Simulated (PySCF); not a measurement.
# FeN₂: structure of the singlet

Aim: relax FeN₂ as a singlet from a hand-made bent geometry, check by its vibrations whether the end is a minimum, and collect its spectrum and constants.

Method: PBE0, basis Fe def2-TZVP, N def2-TZVP, no relativity, density fitting; program: PySCF 2.14.0.

### 1 The system as given

3 atoms, charge 0, spin multiplicity 1.

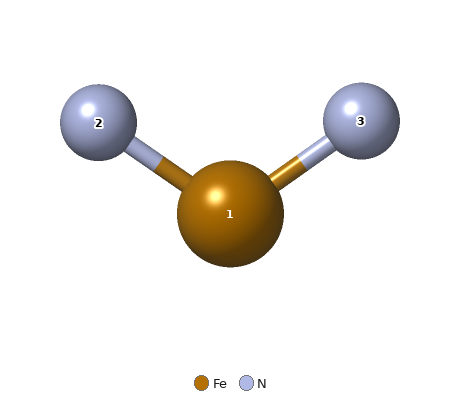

As it starts; iron orange, nitrogen light blue; atoms are numbered from 1 in the order of the file.

```xyz
3
charge 0 multiplicity 1
Fe    0.0000    0.0000    0.0000
N     1.3844    0.0000    0.9693
N    -1.3844    0.0000    0.9693
```

### 2 The SCF at the typed geometry

The steps below are one call of a driver around PySCF. For each, scf.py gives the equivalent set-up of the SCF; relaxations use the driver's own optimiser. After this first run the driver tries any further starts and a stability analysis.

scf.py

```python
from pyscf import gto, scf, dft
mol = gto.M(atom='''
Fe     0.000000     0.000000     0.000000
N      1.384400     0.000000     0.969300
N     -1.384400     0.000000     0.969300''',
    basis={'Fe': 'def2-TZVP', 'N': 'def2-TZVP'},
    charge=0, spin=0)
mf = dft.RKS(mol, xc='PBE0')
mf.grids.atom_grid = (50, 194)
aux = {'Fe': 'def2-universal-JKFIT', 'N': 'def2-universal-JKFIT'}
mf = mf.density_fit(auxbasis=aux)
mf.conv_tol = 1e-08
mf.diis_space = 10
mf.max_cycle = 60
mf.init_guess = 'minao'
mf.verbose = 4
mf.kernel()
```

Command:

```sh
$ OMP_NUM_THREADS=2 python axn.py task.json out
```

What it wrote:

```text
init E= -1371.54634292147
  HOMO = 0.0227084500275261  LUMO = 0.167881689753927  gap/eV = 3.95037
cycle= 1 E= -1359.92354091936  delta_E= 11.6  |g|= 6.74  |ddm|= 7.65
  HOMO = -1.4299679688642  LUMO = -0.925319654999178  gap/eV = 13.73218
cycle= 2 E= -1320.97869716671  delta_E= 38.9  |g|= 16.8  |ddm|= 15.2
  HOMO = -0.590483033550687  LUMO = -0.416010173451977  gap/eV = 4.74765
cycle= 3 E= -1348.16904762024  delta_E= -27.2  |g|= 12.6  |ddm|= 8.86
  HOMO = -0.510676463107767  LUMO = -0.398442869226984  gap/eV = 3.05403
cycle= 4 E= -1351.63219942127  delta_E= -3.46  |g|= 11.9  |ddm|= 1.29
  HOMO = -0.503516589460727  LUMO = -0.403396815068698  gap/eV = 2.72440
cycle= 5 E= -1353.65508270301  delta_E= -2.02  |g|= 11.2  |ddm|=  0.6
  HOMO = -0.412776383791407  LUMO = -0.366580200445676  gap/eV = 1.25706
cycle= 6 E= -1358.73871959152  delta_E= -5.08  |g|= 9.78  |ddm|= 2.02
  HOMO = -0.393421288908471  LUMO = -0.333473306877989  gap/eV = 1.63127
cycle= 7 E= -1358.00831811481  delta_E= 0.73  |g|= 9.97  |ddm|= 0.333
  HOMO = -0.394707330347106  LUMO = -0.335281432753567  gap/eV = 1.61706
cycle= 8 E= -1358.00974989626  delta_E= -0.00143  |g|= 9.97  |ddm|= 0.0148
  HOMO = -0.417604368630486  LUMO = -0.377833472647497  gap/eV = 1.08222
cycle= 9 E= -1363.1032791665  delta_E= -5.09  |g|= 8.53  |ddm|= 2.93
  HOMO = -0.375434465477815  LUMO = -0.337045609693086  gap/eV = 1.04461
cycle= 10 E= -1363.58313085255  delta_E= -0.48  |g|= 8.18  |ddm|= 0.367
  HOMO = -0.385982567496534  LUMO = -0.344702527778544  gap/eV = 1.12329
cycle= 11 E= -1364.28308730768  delta_E= -0.7  |g|= 7.98  |ddm|= 0.757
  HOMO = -0.00462399966047755  LUMO = 0.0632550244965913  gap/eV = 1.84708
cycle= 12 E= -1349.08027064142  delta_E= 15.2  |g|= 10.3  |ddm|=  7.2
  HOMO = -0.102695563570907  LUMO = -0.0831999598583782  gap/eV = 0.53050
cycle= 13 E= -1369.22016144321  delta_E= -20.1  |g|= 4.65  |ddm|= 5.84
cycle= 14 E= -1371.12467896049  delta_E= -1.9  |g|= 3.71  |ddm|= 2.45
  HOMO = -0.253580088462587  LUMO = -0.226268860347204  gap/eV = 0.74318
cycle= 15 E= -1371.34185978295  delta_E= -0.217  |g|= 3.22  |ddm|= 0.433
  HOMO = -0.290899525319991  LUMO = -0.262415036311175  gap/eV = 0.77510
cycle= 16 E= -1371.73444034784  delta_E= -0.393  |g|= 2.71  |ddm|= 0.244
  HOMO = -0.208441555434842  LUMO = -0.197018912685042  gap/eV = 0.31083
cycle= 17 E= -1372.54547057274  delta_E= -0.811  |g|= 0.192  |ddm|= 0.801
  HOMO = -0.247035203309326  LUMO = -0.215779969223779  gap/eV = 0.85050
cycle= 18 E= -1372.55147580247  delta_E= -0.00601  |g|= 0.0337  |ddm|= 0.136
  HOMO = -0.246853176149365  LUMO = -0.212907703507391  gap/eV = 0.92370
cycle= 19 E= -1372.55174234302  delta_E= -0.000267  |g|= 0.0202  |ddm|= 0.0329
  HOMO = -0.247283192486459  LUMO = -0.212820767759098  gap/eV = 0.93777
cycle= 20 E= -1372.55160734153  delta_E= 0.000135  |g|= 0.0336  |ddm|= 0.0304
  HOMO = -0.247643934795257  LUMO = -0.212677375980455  gap/eV = 0.95149
cycle= 21 E= -1372.5519206321  delta_E= -0.000313  |g|= 0.00883  |ddm|= 0.0241
  HOMO = -0.249316763907361  LUMO = -0.212888521773536  gap/eV = 0.99126
cycle= 22 E= -1372.55201080229  delta_E= -9.02e-05  |g|= 0.00509  |ddm|= 0.039
  HOMO = -0.250219667872343  LUMO = -0.213262438203468  gap/eV = 1.00566
cycle= 23 E= -1372.55202880978  delta_E= -1.8e-05  |g|= 0.00241  |ddm|= 0.0183
  HOMO = -0.250642682092628  LUMO = -0.213396308727269  gap/eV = 1.01353
cycle= 24 E= -1372.55203245488  delta_E= -3.65e-06  |g|= 0.00105  |ddm|= 0.00987
  HOMO = -0.250683447615327  LUMO = -0.213437059564697  gap/eV = 1.01353
cycle= 25 E= -1372.55203276844  delta_E= -3.14e-07  |g|= 0.000195  |ddm|= 0.00162
  HOMO = -0.250700904396025  LUMO = -0.213442348995237  gap/eV = 1.01386
cycle= 26 E= -1372.55203286449  delta_E= -9.61e-08  |g|= 0.000329  |ddm|= 0.00137
  HOMO = -0.250705271046074  LUMO = -0.213443040913535  gap/eV = 1.01396
cycle= 27 E= -1372.55203290155  delta_E= -3.71e-08  |g|= 0.00035  |ddm|= 0.000403
  HOMO = -0.250712180741608  LUMO = -0.21344575836363  gap/eV = 1.01407
cycle= 28 E= -1372.55203279964  delta_E= 1.02e-07  |g|= 0.000129  |ddm|= 0.0017
  HOMO = -0.250716360966729  LUMO = -0.21344636891714  gap/eV = 1.01417
cycle= 29 E= -1372.55203279978  delta_E= -1.41e-10  |g|= 7.04e-05  |ddm|= 0.000723
  HOMO = -0.250713157698454  LUMO = -0.213442751692895  gap/eV = 1.01418
Extra cycle  E= -1372.55203280651  delta_E= -6.74e-09  |g|= 0.000292  |ddm|= 0.000536
converged SCF energy = -1372.55203280651
```

This step, with its further starts and checks, took 9.5 s on 2 threads of Intel Xeon Platinum 8488C (Sapphire Rapids), shared host.

The starts that the driver tried:

```
                      start   energy (Eh)
    the minimal-basis guess  -1372.552033
a thermally smeared density  -1372.621820
      a smeared PBE density  -1372.621820
```

The first run landed in a state that is too high. Following the other starts and the instabilities gains 183.2 kJ/mol (-1372.62182 Eh), and the work goes on from there.

### 3 Bent start, singlet: relaxation

The program finds C2v symmetry in the start, which this walk keeps. The walk stops when the largest gradient is under 0.0003 Eh/bohr and the energy has settled too.

Changes to scf.py since step 2:

```diff
@@ -3,3 +3,3 @@
-Fe     0.000000     0.000000     0.000000
-N      1.384400     0.000000     0.969300
-N     -1.384400     0.000000     0.969300''',
+Fe     0.000000     0.000000    -0.323398
+N      1.384400     0.000000     0.645902
+N     -1.384400     0.000000     0.645902''',
@@ -15 +14,0 @@
-mf.init_guess = 'minao'
```

Steps of the walk:

```csv
step,energy (Eh),change (kJ/mol),largest symmetric gradient (Eh/bohr)
0,-1372.621820,0.00,0.12454
1,-1372.653634,-83.53,0.01333
2,-1372.654208,-85.03,0.00657
3,-1372.654307,-85.29,0.00112
4,-1372.654309,-85.30,0.00014
```

The walk took 6.8 s.

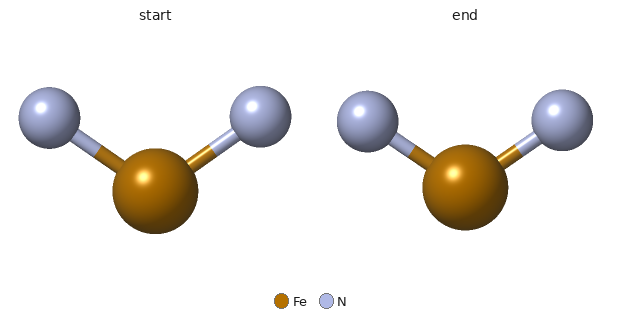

Start and end of the relaxation.

End point (C2v, 4 steps, 85.3 kJ/mol gained): Fe–N 1.547 Å (×2); N–Fe–N 111.3°.

### 4 Hessian and properties

On the finer grid the gradient is checked again; gradients at displacements of ±0.02 bohr then give force constants and infrared intensities.

Changes to scf.py since step 3:

```diff
@@ -3,3 +3,3 @@
-Fe     0.000000     0.000000    -0.323398
-N      1.384400     0.000000     0.645902
-N     -1.384400     0.000000     0.645902''',
+Fe     0.000000     0.000000    -0.291531
+N      1.276686     0.000000     0.581962
+N     -1.276686     0.000000     0.581962''',
@@ -9 +9 @@
-mf.grids.atom_grid = (50, 194)
+mf.grids.atom_grid = (75, 302)
@@ -12 +12 @@
-mf.conv_tol = 1e-08
+mf.conv_tol = 1e-10
```

The driver hands on the density of the step before, so the log starts near convergence.

Log of the central SCF (cycles and frontier levels):

```text
init E= -1372.65427308952
  HOMO = -0.254122825618249  LUMO = -0.14696740851664  gap/eV = 2.91585
cycle= 1 E= -1372.65427308863  delta_E= 8.83e-10  |g|= 9.04e-05  |ddm|= 2.43e-05
  HOMO = -0.254125680206902  LUMO = -0.146953587776969  gap/eV = 2.91630
cycle= 2 E= -1372.65427302746  delta_E= 6.12e-08  |g|= 0.000757  |ddm|= 0.000203
  HOMO = -0.254123112600366  LUMO = -0.14696592677251  gap/eV = 2.91590
cycle= 3 E= -1372.65427308953  delta_E= -6.21e-08  |g|= 1.32e-07  |ddm|= 0.000181
  HOMO = -0.254123125789975  LUMO = -0.146965938551727  gap/eV = 2.91590
cycle= 4 E= -1372.65427308952  delta_E= 4.09e-12  |g|= 9.29e-08  |ddm|= 1.41e-07
  HOMO = -0.254123130844109  LUMO = -0.146965950496904  gap/eV = 2.91590
Extra cycle  E= -1372.65427308952  delta_E= 2.5e-12  |g|= 4.3e-07  |ddm|= 3.33e-07
converged SCF energy = -1372.65427308952
```

The whole step took 21 s.

Geometry: C2v; Fe–N 1.547 Å (×2); N–Fe–N 111.2°.

Modes, for the most abundant isotopes:

```
symmetry  ω (cm⁻¹)  IR (km/mol)  μ (u)     type
      a1       439          1.1  16.21     bend
      b2       957          148  17.30  stretch
      a1      1124          0.2  15.81  stretch
```

No imaginary mode, so this is a minimum.

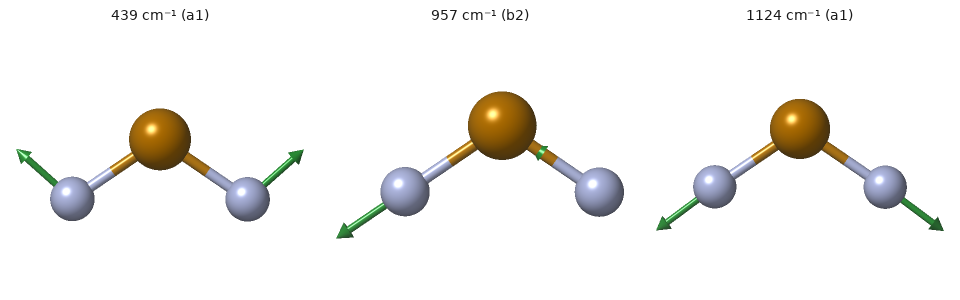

How the atoms move in 3 of the modes.

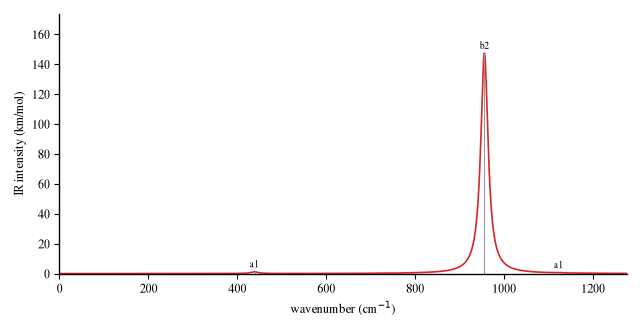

The harmonic infrared spectrum (widths in cm⁻¹). Lines are broadened to a width of 20 cm⁻¹ (Lorentzian).

Properties at this point:

* Dipole moment: 4.39 D
* Highest occupied level: -6.92 eV
* Lowest empty level: -4.00 eV
* Rotational constants: 1.184, 0.3693, 0.2815 cm⁻¹
* Zero-point energy: 15.1 kJ/mol
* Principal polarisabilities: 28.2, 33.3, 59.5 bohr³
* Atomisation energy without zero-point energy: 344 kJ/mol
* Principal traceless quadrupole moments about the centre of mass: -6.86, 2.85, 4.00 D Å
* Entropy at 298.15 K and 1 bar: 255.0 J/(mol K)
* Heat capacity Cp at 298.15 K: 41.9 J/(mol K)
* Enthalpy at 298.15 K above 0 K: 10.81 kJ/mol
* Rotational symmetry number: 2

Populations by atom (charges in e):

```json
{"atom": "Fe1", "Mulliken": "0.80", "Löwdin": "0.26", "polar tensor": "0.90", "Mayer order to Fe1": "–"}
{"atom": "N2,3", "Mulliken": "-0.40", "Löwdin": "-0.13", "polar tensor": "-0.45", "Mayer order to Fe1": "2.38"}
```

Mulliken populations on Fe1: s 6.36, p 12.16, d 6.68, f 0.00.

### 5 The broken-symmetry singlet

A stability analysis found the closed shell of the lowest minimum unstable towards spin polarisation, so the unrestricted solution is followed.

The program finds C2v symmetry in the start, which may break.

Changes to scf.py since step 4:

```diff
@@ -3,3 +3,3 @@
-Fe     0.000000     0.000000    -0.291531
-N      1.276686     0.000000     0.581962
-N     -1.276686     0.000000     0.581962''',
+Fe     0.000000     0.000000    -0.291433
+N      1.276686     0.000000     0.582061
+N     -1.276686     0.000000     0.582061''',
@@ -8,2 +8,2 @@
-mf = dft.RKS(mol, xc='PBE0')
-mf.grids.atom_grid = (75, 302)
+mf = dft.UKS(mol, xc='PBE0')
+mf.grids.atom_grid = (50, 194)
@@ -12 +12 @@
-mf.conv_tol = 1e-10
+mf.conv_tol = 1e-08
```

Steps of the walk:

```csv
step,energy (Eh),change (kJ/mol),largest gradient (Eh/bohr)
0,-1372.674504,0.00,0.05340
1,-1372.681018,-17.10,0.03141
2,-1372.685922,-29.98,0.01974
3,-1372.687442,-33.97,0.01565
4,-1372.688353,-36.36,0.00767
5,-1372.688528,-36.82,0.00438
6,-1372.688712,-37.30,0.00401
7,-1372.689151,-38.45,0.00467
8,-1372.689956,-40.57,0.00446
9,-1372.690282,-41.42,0.00186
10,-1372.690292,-41.45,0.00164
11,-1372.690304,-41.48,0.00150
12,-1372.690313,-41.51,0.00149
13,-1372.690329,-41.55,0.00101
14,-1372.690336,-41.57,0.00034
15,-1372.690337,-41.57,0.00007
```

The walk took 51 s.

Positions (Å) and forces (eV/Å) along the way:

```
step 0
Fe   0.000   0.000  -0.291  -1.480   0.002  -2.196
N    1.277   0.000   0.582   2.746  -0.001   1.604
N   -1.277   0.000   0.582  -1.266  -0.002   0.592
step 1
Fe  -0.013   0.000  -0.299  -1.304   0.005  -0.870
N    1.329   0.000   0.590   1.615  -0.002   0.867
N   -1.316   0.000   0.581  -0.311  -0.003   0.002
step 8
Fe  -0.014   0.000  -0.172   0.229   0.001  -0.037
N    1.614   0.000   0.535  -0.010   0.000  -0.030
N   -1.601   0.000   0.510  -0.220   0.000   0.067
step 15
Fe   0.002   0.000  -0.093  -0.002   0.000  -0.004
N    1.686   0.000   0.493   0.003   0.000   0.002
N   -1.688   0.000   0.473  -0.002   0.000   0.002
```

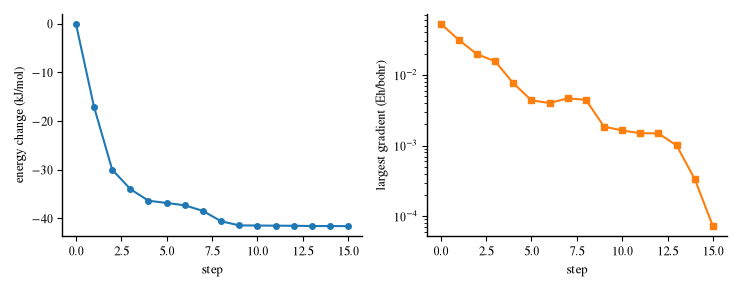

How energy and gradient fall.

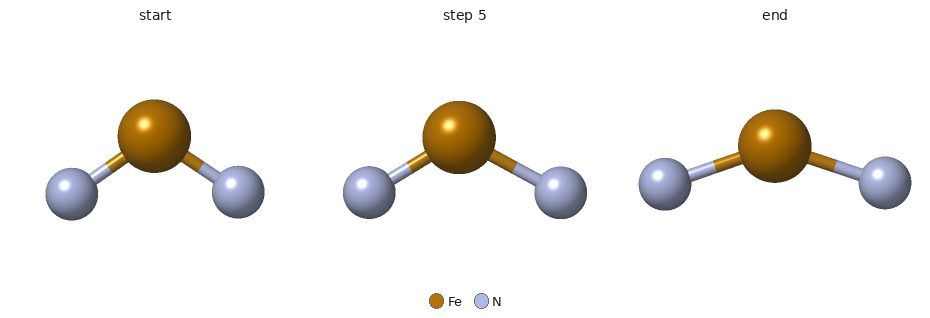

Start and end of the relaxation, with a step between.

After 15 steps and 41.6 kJ/mol it ends at C2v: Fe–N 1.782 Å (×2); N–Fe–N 142.3°.

### 6 Is it a minimum? Harmonic modes

The same treatment as at the point before.

Changes to scf.py since step 5:

```diff
@@ -3,3 +3,3 @@
-Fe     0.000000     0.000000    -0.291433
-N      1.276686     0.000000     0.582061
-N     -1.276686     0.000000     0.582061''',
+Fe     0.001027    -0.000000    -0.172321
+N      1.699321    -0.000000     0.383699
+N     -1.703774     0.000000     0.363416''',
@@ -9 +9 @@
-mf.grids.atom_grid = (50, 194)
+mf.grids.atom_grid = (75, 302)
@@ -12 +12 @@
-mf.conv_tol = 1e-08
+mf.conv_tol = 1e-10
```

SCF at the final geometry:

```text
init E= -1372.69019958974
[... the frontier-level lines of each cycle are left out ...]
cycle= 1 E= -1372.69019958989  delta_E= -1.45e-10  |g|= 4.72e-06  |ddm|= 1.44e-05
cycle= 2 E= -1372.69019959003  delta_E= -1.38e-10  |g|= 4.79e-06  |ddm|= 1.44e-05
cycle= 3 E= -1372.69019959007  delta_E= -4.64e-11  |g|= 4.72e-06  |ddm|= 4.18e-06
Extra cycle  E= -1372.69019959022  delta_E= -1.46e-10  |g|= 4.76e-06  |ddm|= 1.44e-05
converged SCF energy = -1372.69019959022  <S^2> = 3.1568342  2S+1 = 3.6915223
```

The whole step took 75 s on 2 threads of Intel Xeon Platinum 8488C (Sapphire Rapids), shared host.

Geometry: C2v; Fe–N 1.787 Å (×2); N–Fe–N 144.4°.

Harmonic modes (main isotopes):

| symmetry | ω (cm⁻¹) | IR (km/mol) | μ (u) | type |
| --- | --- | --- | --- | --- |
| a1 | 61 | 29.6 | 17.19 | bend |
| b2 | 502 | 45.6 | 18.28 | stretch |
| a1 | 547 | 5.1 | 14.97 | stretch |

Every mode is real; the point is a minimum.

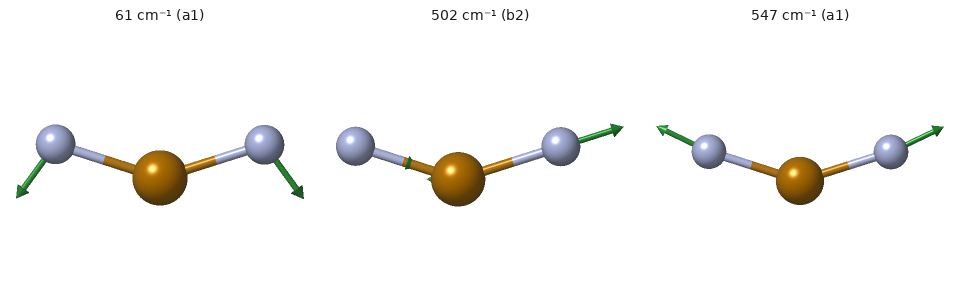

How the atoms move in 3 of the modes.

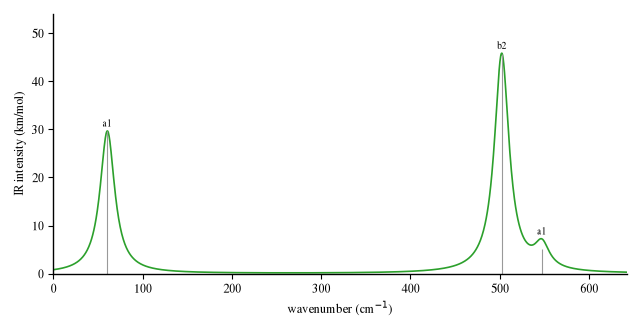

The harmonic infrared spectrum (widths in cm⁻¹). Lines are broadened to a width of 20 cm⁻¹ (Lorentzian).

Constants and moments:

| Quantity | Value |
| --- | --- |
| Dipole moment | 2.40 D |
| Highest occupied level | -6.86 eV |
| Lowest empty level | -3.54 eV |
| Rotational constants | 3.031, 0.2079, 0.1946 cm⁻¹ |
| Zero-point energy | 6.6 kJ/mol |
| Principal polarisabilities | 25.6, 30.0, 57.6 bohr³ |
| Atomisation energy without zero-point energy | 439 kJ/mol |
| Principal traceless quadrupole moments about the centre of mass | -12.08, 5.58, 6.51 D Å |
| Entropy at 298.15 K and 1 bar | 274.4 J/(mol K) |
| Heat capacity Cp at 298.15 K | 51.5 J/(mol K) |
| Enthalpy at 298.15 K above 0 K | 13.14 kJ/mol |
| Rotational symmetry number | 2 |
| Spin squared ⟨S²⟩ | 3.157 |

Populations by atom (charges in e):

| atom | Mulliken | Löwdin | polar tensor | spin (Mulliken) | Mayer order to Fe1 |
| --- | --- | --- | --- | --- | --- |
| Fe1 | 0.67 | 0.36 | 0.87 | -3.48 | – |
| N2,3 | -0.34 | -0.18 | -0.44 | 1.74 | 1.26 |

Mulliken populations on Fe1: s 6.59, p 12.28, d 6.46, f 0.00.

### 7 The points found, side by side

| spin | group | bonds | imaginary modes (cm⁻¹) | ΔE (kJ/mol) | with zero-point energy |
| --- | --- | --- | --- | --- | --- |
| broken-symmetry (Ms = 0) | C2v | Fe–N 1.787 Å (×2) | none | 0.0 | 0.0 |
| singlet | C2v | Fe–N 1.547 Å (×2) | none | 94.3 | 102.8 |

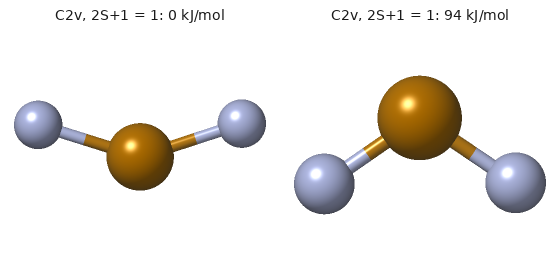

The points, lowest first (iron orange, nitrogen light blue).

### 8 Outcome

```
                                          quantity                             value
                                           minimum     broken-symmetry (Ms = 0), C2v
                                          geometry  Fe–N 1.787 Å (×2); N–Fe–N 144.4°
                                wavenumbers (cm⁻¹)       61 (a1), 502 (b2), 547 (a1)
                                     dipole moment                            2.40 D
highest occupied, lowest empty level (either spin)                   -6.86, -3.54 eV
                        polar-tensor charge of Fe1                           +0.87 e
                                 zero-point energy                        6.6 kJ/mol
                               entropy at 298.15 K                   274.4 J/(mol K)
         atomisation energy (no zero-point energy)                        439 kJ/mol
                                              ⟨S²⟩                             3.157
```

**Reading.** The molecule stays C2v, as typed, and the end point is a minimum. The determinant is spin-contaminated (⟨S²⟩ = 3.16 against 0.00), so it is no pure spin state. The strongest infrared band lies at 502 cm⁻¹ (b2, stretch). The first SCF alone would have been 183 kJ/mol too high. Only this shape and spin were tried, so other structures or states may lie lower. The determinant is spin-contaminated (⟨S²⟩ = 3.16, pure value 0.00).

The search up to here took 3.1 min.
